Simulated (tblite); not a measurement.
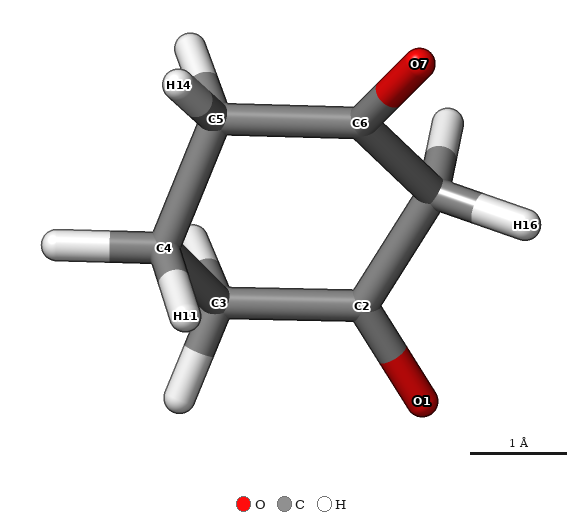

*The input geometry (stick view, seen at a tilt; atoms are numbered from 1 in the order of the input).*

Bond lengths as drawn: C–C 1.49 to 1.54 Å, C–H 1.08 to 1.11 Å and C–O 1.23 to 1.26 Å.

## Geometry relaxation, with input and output: C6H8O2 (part 1 of 4)

The run: geometry relaxation of C6H8O2 (1,3-cyclohexanedione), SMILES O=C1CCCC(=O)C1. Method and program: GFN2-xTB geometry optimisation, gas phase (tblite 0.8.0).

## The input
```
{"job": {"kind": "relax", "xc": "GFN2-xTB", "basis": "xTB"}, "charge": 0, "multiplicity": 1}
O      2.616200    -0.588000     0.506000
C      1.449300    -0.286500     0.122300
C      0.441700    -1.379600    -0.078100
C     -0.926600    -0.908700     0.438800
C     -1.378600     0.364600    -0.192300
C     -0.360800     1.453300     0.013400
O     -0.696300     2.611900     0.276000
C      1.104900     1.123200    -0.230500
H      0.381500    -1.588900    -1.156000
H      0.733800    -2.287100     0.438800
H     -0.858900    -0.776400     1.537100
H     -1.678600    -1.713500     0.286700
H     -1.519200     0.238800    -1.266100
H     -2.323700     0.686700     0.215600
H      1.288800     1.265700    -1.301600
H      1.711300     1.802400     0.367000
```

The first line tells a small driver script what to run in tblite; the rest is the geometry in Å.

Launch command:
```bash
OMP_NUM_THREADS=1 python <driver script> task.json out
```

## Output
```
step      E/eV     max force
  0    -681.35856    4.502
  1    -681.41407    5.045
  2    -681.59329    0.813
  3    -681.60384    0.274
  4    -681.61094    0.330
  5    -681.61369    0.378
  6    -681.61580    0.145
  7    -681.61708    0.114
  8    -681.61817    0.147
  9    -681.61915    0.112
 10    -681.62026    0.089
 11    -681.62156    0.119
 12    -681.62303    0.159
 13    -681.62443    0.123
 14    -681.62574    0.100
 15    -681.62736    0.142
 16    -681.62972    0.218
 17    -681.63264    0.251
 18    -681.63523    0.181
 19    -681.63699    0.106
 20    -681.63831    0.116
 21    -681.63965    0.134
 22    -681.64107    0.106
 23    -681.64243    0.115
 24    -681.64379    0.124
 25    -681.64533    0.130
 26    -681.64708    0.137
 27    -681.64891    0.124
 28    -681.65076    0.121
 29    -681.65255    0.117
 30    -681.65404    0.090
 31    -681.65506    0.092
 32    -681.65569    0.090
 33    -681.65601    0.120
 34    -681.65653    0.057
 35    -681.65698    0.067
 36    -681.65774    0.089
 37    -681.65809    0.080
 38    -681.65868    0.090
 39    -681.65926    0.088
 40    -681.66003    0.135
 41    -681.66088    0.153
 42    -681.66176    0.112
 43    -681.66243    0.068
 44    -681.66288    0.047
 45    -681.66325    0.076
 46    -681.66365    0.081
 47    -681.66403    0.053
 48    -681.66426    0.034
 49    -681.66437    0.022
 50    -681.66444    0.025
 51    -681.66451    0.022
 52    -681.66457    0.016
 53    -681.66462    0.016
 54    -681.66465    0.019
 55    -681.66469    0.018
 56    -681.66473    0.014
 57    -681.66475    0.010
```

## Trajectory as extended XYZ (Å, eV, eV/Å), 51 of the 58 frames kept, from step=0 to step=57
```
16
Properties=species:S:1:pos:R:3:forces:R:3 step=0 energy=-681.35856
O     2.6162   -0.5880    0.5060   -3.3360   1.0880  -0.9410
C     1.4493   -0.2865    0.1223    4.0960  -1.6290   0.9160
C     0.4417   -1.3796   -0.0781   -0.7400   0.5790  -0.1880
C    -0.9266   -0.9087    0.4388   -0.0990  -1.4350   0.8660
C    -1.3786    0.3646   -0.1923    0.2600   0.5000  -0.3480
C    -0.3608    1.4533    0.0134   -0.5710   2.4970   0.0000
O    -0.6963    2.6119    0.2760    0.6070  -2.0440  -0.2820
C     1.1049    1.1232   -0.2305   -0.8710  -0.3030   0.3440
H     0.3815   -1.5889   -1.1560    0.0020   0.0210   0.1670
H     0.7338   -2.2871    0.4388    0.2430  -0.0390   0.0120
H    -0.8589   -0.7764    1.5371    0.0300   0.0080  -0.4050
H    -1.6786   -1.7135    0.2867    0.3690   0.3990  -0.0520
H    -1.5192    0.2388   -1.2661    0.0730  -0.0350  -0.1840
H    -2.3237    0.6867    0.2156   -0.3470   0.1900   0.1850
H     1.2888    1.2657   -1.3016    0.0950   0.0770   0.1550
H     1.7113    1.8024    0.3670    0.1880   0.1250  -0.2450
16
Properties=species:S:1:pos:R:3:forces:R:3 step=1 energy=-681.41407
O     2.5685   -0.5725    0.4925    4.6110  -0.9880   1.6630
C     1.5078   -0.3098    0.1354   -4.6240   0.9000  -1.8060
C     0.4312   -1.3713   -0.0807   -0.0340  -0.0670   0.1430
C    -0.9280   -0.9292    0.4512    0.0950   0.0580   0.0800
C    -1.3749    0.3717   -0.1973    0.0350   0.0250   0.0860
C    -0.3689    1.4889    0.0135    0.8010  -2.8000  -1.0060
O    -0.6876    2.5827    0.2720   -0.7990   2.8890   0.8420
C     1.0925    1.1189   -0.2256   -0.1870  -0.2350   0.2350
H     0.3816   -1.5886   -1.1536   -0.0440   0.0730   0.0920
H     0.7373   -2.2877    0.4390    0.0760   0.1320  -0.1620
H    -0.8585   -0.7763    1.5314    0.0370  -0.0180   0.0090
H    -1.6733   -1.7078    0.2859    0.0100  -0.0220  -0.0860
H    -1.5181    0.2383   -1.2687    0.0960  -0.0410  -0.1480
H    -2.3287    0.6894    0.2182   -0.1160   0.0890   0.0460
H     1.2901    1.2668   -1.2994    0.0110  -0.0220   0.3220
H     1.7140    1.8042    0.3635    0.0320   0.0270  -0.3120
16
Properties=species:S:1:pos:R:3:forces:R:3 step=2 energy=-681.59329
O     2.5975   -0.5784    0.5032   -0.5690   0.2530  -0.1120
C     1.4793   -0.3050    0.1237    0.7360  -0.3360   0.0770
C     0.4303   -1.3712   -0.0799   -0.0650  -0.1130   0.0900
C    -0.9275   -0.9300    0.4525   -0.0030   0.0700   0.0320
C    -1.3744    0.3724   -0.1970   -0.0370  -0.0630   0.0510
C    -0.3639    1.4717    0.0065   -0.1840   0.4480  -0.1490
O    -0.6926    2.6010    0.2776    0.1100  -0.2150   0.0690
C     1.0904    1.1170   -0.2236   -0.1350  -0.1930   0.1440
H     0.3812   -1.5881   -1.1528   -0.0690   0.0450   0.0640
H     0.7380   -2.2868    0.4379    0.1120   0.1290  -0.1410
H    -0.8582   -0.7764    1.5311    0.0390  -0.0170   0.0470
H    -1.6729   -1.7076    0.2853    0.0040  -0.0290  -0.0790
H    -1.5174    0.2380   -1.2699    0.0780  -0.0500  -0.1140
H    -2.3298    0.6902    0.2187   -0.0510   0.0970   0.0250
H     1.2903    1.2667   -1.2971    0.0230  -0.0030   0.2820
H     1.7144    1.8045    0.3612    0.0110  -0.0220  -0.2860
16
Properties=species:S:1:pos:R:3:forces:R:3 step=3 energy=-681.60384
O     2.5949   -0.5761    0.5035   -0.0480   0.1000   0.0430
C     1.4842   -0.3085    0.1228    0.1360  -0.1540  -0.0380
C     0.4293   -1.3727   -0.0786   -0.0150  -0.0180   0.0120
C    -0.9274   -0.9293    0.4531   -0.0070   0.0280   0.0390
C    -1.3748    0.3717   -0.1963   -0.0600   0.0080  -0.0330
C    -0.3654    1.4747    0.0035   -0.1270   0.2250  -0.0910
O    -0.6920    2.6011    0.2794    0.0660  -0.0790   0.0710
C     1.0884    1.1142   -0.2215   -0.1020  -0.1450   0.0880
H     0.3803   -1.5874   -1.1519   -0.0750   0.0380   0.0580
H     0.7396   -2.2850    0.4359    0.1140   0.0330  -0.0850
H    -0.8577   -0.7766    1.5316    0.0310  -0.0140   0.0520
H    -1.6728   -1.7080    0.2842    0.0190  -0.0050  -0.0650
H    -1.5163    0.2373   -1.2716    0.0720  -0.0500  -0.0500
H    -2.3307    0.6916    0.2191   -0.0310   0.0750   0.0100
H     1.2906    1.2667   -1.2931    0.0190  -0.0180   0.2330
H     1.7145    1.8043    0.3571    0.0070  -0.0240  -0.2420
16
Properties=species:S:1:pos:R:3:forces:R:3 step=5 energy=-681.61369
O     2.5951   -0.5706    0.5074    0.3180  -0.0680   0.1220
C     1.4896   -0.3169    0.1197   -0.3550   0.1290  -0.0210
C     0.4282   -1.3739   -0.0775    0.0510   0.0210  -0.0140
C    -0.9277   -0.9277    0.4558    0.0090   0.0340  -0.0010
C    -1.3782    0.3727   -0.1982   -0.0390   0.0440  -0.0440
C    -0.3708    1.4800   -0.0040   -0.0420   0.0500   0.1140
O    -0.6901    2.6044    0.2859    0.0430  -0.0740   0.0010
C     1.0812    1.1052   -0.2157   -0.0310  -0.0050  -0.0010
H     0.3753   -1.5850   -1.1487   -0.0820   0.0130  -0.0260
H     0.7470   -2.2832    0.4304    0.0730  -0.0740  -0.0200
H    -0.8557   -0.7775    1.5347    0.0040  -0.0040   0.0300
H    -1.6713   -1.7080    0.2800    0.0320   0.0260  -0.0250
H    -1.5117    0.2339   -1.2751    0.0250  -0.0520   0.0000
H    -2.3330    0.6964    0.2196   -0.0140   0.0310  -0.0390
H     1.2918    1.2653   -1.2790    0.0060  -0.0520   0.0050
H     1.7152    1.8027    0.3418    0.0030  -0.0210  -0.0800
16
Properties=species:S:1:pos:R:3:forces:R:3 step=6 energy=-681.61580
O     2.5973   -0.5697    0.5092    0.0550  -0.0160   0.0290
C     1.4882   -0.3173    0.1199   -0.0920   0.0810   0.0770
C     0.4288   -1.3740   -0.0774    0.0300   0.0100  -0.0090
C    -0.9276   -0.9265    0.4562    0.0150   0.0190   0.0030
C    -1.3797    0.3737   -0.1993   -0.0090   0.0270  -0.0170
C    -0.3727    1.4813   -0.0039    0.0050  -0.0560   0.1000
O    -0.6892    2.6046    0.2877    0.0080   0.0160   0.0190
C     1.0790    1.1031   -0.2143   -0.0170   0.0230  -0.0120
H     0.3726   -1.5843   -1.1485   -0.0720   0.0130  -0.0300
H     0.7500   -2.2840    0.4288    0.0530  -0.0620  -0.0220
H    -0.8552   -0.7778    1.5359   -0.0040   0.0000   0.0060
H    -1.6704   -1.7076    0.2786    0.0340   0.0340  -0.0140
H    -1.5102    0.2322   -1.2759    0.0130  -0.0440  -0.0010
H    -2.3338    0.6981    0.2190   -0.0240   0.0220  -0.0480
H     1.2922    1.2641   -1.2757   -0.0060  -0.0600  -0.0510
H     1.7154    1.8019    0.3368    0.0110  -0.0080  -0.0310
16
Properties=species:S:1:pos:R:3:forces:R:3 step=7 energy=-681.61708
O     2.5984   -0.5692    0.5104   -0.0920   0.0250  -0.0120
C     1.4868   -0.3162    0.1219    0.0660   0.0140   0.0920
C     0.4297   -1.3739   -0.0775    0.0050  -0.0060   0.0050
C    -0.9273   -0.9254    0.4566    0.0200   0.0050   0.0070
C    -1.3806    0.3747   -0.2001    0.0120  -0.0040   0.0150
C    -0.3736    1.4809   -0.0020    0.0120  -0.0120   0.0690
O    -0.6885    2.6051    0.2890    0.0050  -0.0070   0.0240
C     1.0774    1.1024   -0.2138    0.0010   0.0250  -0.0120
H     0.3697   -1.5836   -1.1490   -0.0540   0.0200  -0.0150
H     0.7527   -2.2856    0.4274    0.0300  -0.0250  -0.0360
H    -0.8550   -0.7780    1.5368   -0.0080   0.0040  -0.0070
H    -1.6692   -1.7067    0.2776    0.0260   0.0300  -0.0080
H    -1.5091    0.2304   -1.2765    0.0110  -0.0320  -0.0030
H    -2.3347    0.6995    0.2177   -0.0280   0.0150  -0.0520
H     1.2923    1.2623   -1.2748   -0.0220  -0.0650  -0.0640
H     1.7157    1.8013    0.3335    0.0170   0.0120  -0.0040
16
Properties=species:S:1:pos:R:3:forces:R:3 step=8 energy=-681.61817
O     2.5986   -0.5684    0.5118   -0.1400   0.0440  -0.0120
C     1.4859   -0.3150    0.1250    0.1240  -0.0360   0.0560
C     0.4306   -1.3740   -0.0774   -0.0150  -0.0100   0.0110
C    -0.9266   -0.9243    0.4570    0.0180  -0.0100   0.0130
C    -1.3814    0.3756   -0.2007    0.0270  -0.0250   0.0320
C    -0.3743    1.4805    0.0010    0.0160   0.0280   0.0200
O    -0.6877    2.6055    0.2910   -0.0010  -0.0230   0.0350
C     1.0760    1.1020   -0.2135    0.0220   0.0190  -0.0100
H     0.3659   -1.5825   -1.1496   -0.0300   0.0300   0.0070
H     0.7559   -2.2874    0.4252    0.0060   0.0090  -0.0470
H    -0.8549   -0.7780    1.5375   -0.0090   0.0080  -0.0110
H    -1.6677   -1.7053    0.2764    0.0120   0.0160  -0.0020
H    -1.5078    0.2281   -1.2770    0.0140  -0.0150   0.0050
H    -2.3361    0.7011    0.2155   -0.0230   0.0020  -0.0530
H     1.2919    1.2592   -1.2750   -0.0400  -0.0690  -0.0580
H     1.7164    1.8010    0.3300    0.0210   0.0310   0.0150
16
Properties=species:S:1:pos:R:3:forces:R:3 step=9 energy=-681.61915
O     2.5981   -0.5672    0.5136   -0.1040   0.0380   0.0160
C     1.4854   -0.3141    0.1283    0.0960  -0.0500  -0.0050
C     0.4313   -1.3741   -0.0772   -0.0230  -0.0020   0.0080
C    -0.9256   -0.9234    0.4577    0.0070  -0.0180   0.0160
C    -1.3817    0.3760   -0.2007    0.0330  -0.0290   0.0310
C    -0.3746    1.4803    0.0040    0.0190   0.0410  -0.0270
O    -0.6871    2.6057    0.2936   -0.0090  -0.0250   0.0490
C     1.0750    1.1019   -0.2133    0.0360   0.0100  -0.0090
H     0.3617   -1.5808   -1.1499   -0.0060   0.0390   0.0210
H     0.7591   -2.2891    0.4222   -0.0150   0.0280  -0.0490
H    -0.8550   -0.7780    1.5380   -0.0080   0.0110  -0.0030
H    -1.6660   -1.7038    0.2751   -0.0060  -0.0030   0.0040
H    -1.5062    0.2256   -1.2774    0.0210   0.0000   0.0190
H    -2.3378    0.7027    0.2123   -0.0090  -0.0130  -0.0500
H     1.2908    1.2550   -1.2760   -0.0540  -0.0690  -0.0420
H     1.7174    1.8013    0.3268    0.0200   0.0400   0.0200
16
Properties=species:S:1:pos:R:3:forces:R:3 step=10 energy=-681.62026
O     2.5969   -0.5654    0.5165   -0.0190   0.0140   0.0570
C     1.4851   -0.3136    0.1315    0.0210  -0.0330  -0.0680
C     0.4317   -1.3742   -0.0770   -0.0210   0.0130  -0.0010
C    -0.9244   -0.9228    0.4589   -0.0100  -0.0180   0.0170
C    -1.3814    0.3761   -0.2003    0.0320  -0.0170   0.0160
C    -0.3746    1.4806    0.0070    0.0200   0.0320  -0.0630
O    -0.6866    2.6056    0.2977   -0.0150  -0.0190   0.0590
C     1.0746    1.1021   -0.2134    0.0400   0.0020  -0.0100
H     0.3567   -1.5781   -1.1500    0.0170   0.0450   0.0230
H     0.7626   -2.2907    0.4179   -0.0330   0.0330  -0.0400
H    -0.8552   -0.7776    1.5387   -0.0050   0.0100   0.0140
H    -1.6642   -1.7020    0.2738   -0.0250  -0.0250   0.0120
H    -1.5039    0.2226   -1.2773    0.0310   0.0140   0.0290
H    -2.3399    0.7042    0.2077    0.0130  -0.0310  -0.0400
H     1.2884    1.2486   -1.2781   -0.0620  -0.0610  -0.0180
H     1.7190    1.8025    0.3235    0.0150   0.0390   0.0110
16
Properties=species:S:1:pos:R:3:forces:R:3 step=11 energy=-681.62156
O     2.5952   -0.5632    0.5211    0.0690  -0.0180   0.0930
C     1.4851   -0.3134    0.1341   -0.0600   0.0040  -0.1030
C     0.4319   -1.3738   -0.0768   -0.0120   0.0320  -0.0130
C    -0.9232   -0.9224    0.4606   -0.0280  -0.0100   0.0160
C    -1.3804    0.3760   -0.1996    0.0260   0.0020  -0.0080
C    -0.3740    1.4814    0.0094    0.0170   0.0080  -0.0720
O    -0.6863    2.6052    0.3036   -0.0140  -0.0120   0.0620
C     1.0749    1.1024   -0.2137    0.0290  -0.0030  -0.0150
H     0.3512   -1.5739   -1.1497    0.0350   0.0460   0.0090
H     0.7659   -2.2920    0.4121   -0.0460   0.0270  -0.0210
H    -0.8556   -0.7770    1.5398   -0.0010   0.0060   0.0330
H    -1.6625   -1.7004    0.2726   -0.0410  -0.0430   0.0230
H    -1.5005    0.2194   -1.2766    0.0430   0.0230   0.0270
H    -2.3421    0.7052    0.2014    0.0370  -0.0440  -0.0210
H     1.2843    1.2399   -1.2811   -0.0600  -0.0420   0.0050
H     1.7211    1.8046    0.3199    0.0050   0.0250  -0.0140
16
Properties=species:S:1:pos:R:3:forces:R:3 step=13 energy=-681.62443
O     2.5915   -0.5589    0.5355    0.0810  -0.0460   0.0800
C     1.4854   -0.3125    0.1361   -0.0810   0.0570  -0.0220
C     0.4314   -1.3712   -0.0771    0.0040   0.0410  -0.0260
C    -0.9223   -0.9220    0.4652   -0.0350   0.0080   0.0030
C    -1.3764    0.3757   -0.1985    0.0020   0.0170  -0.0440
C    -0.3718    1.4834    0.0118   -0.0020  -0.0380   0.0040
O    -0.6862    2.6027    0.3201    0.0110  -0.0160   0.0360
C     1.0771    1.1035   -0.2158   -0.0180  -0.0060  -0.0250
H     0.3414   -1.5621   -1.1494    0.0490   0.0370  -0.0460
H     0.7701   -2.2933    0.3984   -0.0530   0.0040   0.0210
H    -0.8567   -0.7755    1.5441    0.0020  -0.0080   0.0360
H    -1.6614   -1.6995    0.2717   -0.0350  -0.0360   0.0480
H    -1.4904    0.2138   -1.2741    0.0580   0.0190  -0.0290
H    -2.3445    0.7048    0.1866    0.0520  -0.0390   0.0330
H     1.2718    1.2185   -1.2883   -0.0230   0.0220   0.0110
H     1.7260    1.8104    0.3109   -0.0110  -0.0150  -0.0800
16
Properties=species:S:1:pos:R:3:forces:R:3 step=14 energy=-681.62574
O     2.5901   -0.5578    0.5434    0.0000  -0.0280   0.0380
C     1.4856   -0.3115    0.1364   -0.0200   0.0400   0.0600
C     0.4309   -1.3690   -0.0778    0.0020   0.0230  -0.0210
C    -0.9229   -0.9219    0.4674   -0.0150   0.0080  -0.0070
C    -1.3743    0.3757   -0.1989   -0.0070   0.0010  -0.0390
C    -0.3707    1.4838    0.0124   -0.0100  -0.0410   0.0550
O    -0.6860    2.6009    0.3284    0.0250  -0.0240   0.0200
C     1.0779    1.1039   -0.2175   -0.0320  -0.0080  -0.0250
H     0.3388   -1.5558   -1.1503    0.0450   0.0320  -0.0580
H     0.7699   -2.2933    0.3928   -0.0490   0.0030   0.0290
H    -0.8572   -0.7750    1.5468    0.0010  -0.0130   0.0110
H    -1.6621   -1.7002    0.2728   -0.0150  -0.0110   0.0560
H    -1.4844    0.2122   -1.2737    0.0550   0.0110  -0.0610
H    -2.3440    0.7033    0.1810    0.0330  -0.0200   0.0500
H     1.2654    1.2098   -1.2913   -0.0030   0.0480  -0.0100
H     1.7278    1.8128    0.3053   -0.0100  -0.0210  -0.0970
16
Properties=species:S:1:pos:R:3:forces:R:3 step=15 energy=-681.62736
O     2.5881   -0.5569    0.5535   -0.0970   0.0040  -0.0100
C     1.4856   -0.3097    0.1379    0.0500   0.0000   0.1330
C     0.4304   -1.3660   -0.0791   -0.0060  -0.0060  -0.0100
C    -0.9239   -0.9216    0.4697    0.0130   0.0010  -0.0200
C    -1.3720    0.3756   -0.2001   -0.0160  -0.0240  -0.0220
C    -0.3697    1.4836    0.0140   -0.0140  -0.0330   0.0960
O    -0.6852    2.5982    0.3386    0.0340  -0.0320   0.0070
C     1.0782    1.1040   -0.2199   -0.0350  -0.0130  -0.0220
H     0.3368   -1.5476   -1.1525    0.0400   0.0290  -0.0520
H     0.7687   -2.2931    0.3869   -0.0420   0.0060   0.0290
H    -0.8577   -0.7746    1.5502    0.0020  -0.0130  -0.0270
H    -1.6632   -1.7014    0.2753    0.0100   0.0190   0.0590
H    -1.4762    0.2105   -1.2744    0.0460   0.0040  -0.0820
H    -2.3428    0.7011    0.1755    0.0030   0.0040   0.0580
H     1.2578    1.2005   -1.2951    0.0140   0.0680  -0.0360
H     1.7299    1.8153    0.2966   -0.0020  -0.0140  -0.1010
16
Properties=species:S:1:pos:R:3:forces:R:3 step=16 energy=-681.62972
O     2.5845   -0.5557    0.5689   -0.1930   0.0440  -0.0530
C     1.4853   -0.3069    0.1424    0.1100  -0.0560   0.1800
C     0.4295   -1.3618   -0.0812   -0.0150  -0.0450   0.0070
C    -0.9251   -0.9211    0.4729    0.0450  -0.0100  -0.0370
C    -1.3689    0.3751   -0.2024   -0.0250  -0.0500   0.0060
C    -0.3685    1.4824    0.0183   -0.0130  -0.0150   0.1150
O    -0.6834    2.5938    0.3542    0.0380  -0.0420   0.0020
C     1.0780    1.1038   -0.2239   -0.0230  -0.0190  -0.0200
H     0.3346   -1.5348   -1.1566    0.0370   0.0260  -0.0250
H     0.7662   -2.2926    0.3785   -0.0310   0.0090   0.0230
H    -0.8584   -0.7743    1.5547    0.0060  -0.0070  -0.0780
H    -1.6646   -1.7026    0.2801    0.0370   0.0510   0.0540
H    -1.4630    0.2080   -1.2772    0.0280   0.0010  -0.0800
H    -2.3410    0.6980    0.1683   -0.0370   0.0290   0.0520
H     1.2467    1.1880   -1.3012    0.0240   0.0800  -0.0560
H     1.7329    1.8188    0.2814    0.0120   0.0030  -0.0920
16
Properties=species:S:1:pos:R:3:forces:R:3 step=17 energy=-681.63264
O     2.5786   -0.5538    0.5892   -0.2320   0.0740  -0.0620
C     1.4842   -0.3038    0.1506    0.1190  -0.0980   0.1570
C     0.4283   -1.3569   -0.0839   -0.0190  -0.0760   0.0250
C    -0.9258   -0.9205    0.4762    0.0630  -0.0200  -0.0530
C    -1.3657    0.3737   -0.2057   -0.0300  -0.0560   0.0330
C    -0.3671    1.4800    0.0258   -0.0040   0.0050   0.0940
O    -0.6803    2.5877    0.3751    0.0330  -0.0500   0.0090
C     1.0772    1.1030   -0.2295    0.0010  -0.0210  -0.0180
H     0.3322   -1.5174   -1.1623    0.0390   0.0190   0.0220
H     0.7627   -2.2922    0.3679   -0.0150   0.0000   0.0160
H    -0.8591   -0.7740    1.5593    0.0180   0.0070  -0.1210
H    -1.6658   -1.7034    0.2873    0.0520   0.0660   0.0360
H    -1.4449    0.2046   -1.2821    0.0000   0.0070  -0.0400
H    -2.3394    0.6946    0.1599   -0.0720   0.0460   0.0300
H     1.2325    1.1729   -1.3097    0.0220   0.0750  -0.0550
H     1.7371    1.8233    0.2592    0.0250   0.0230  -0.0710
```

Timing: the GFN2-xTB geometry optimisation behind this (16 atoms in its input) took 0.65 s of wall time on one thread of Arm Neoverse V1. The host was shared, so the time is rough.
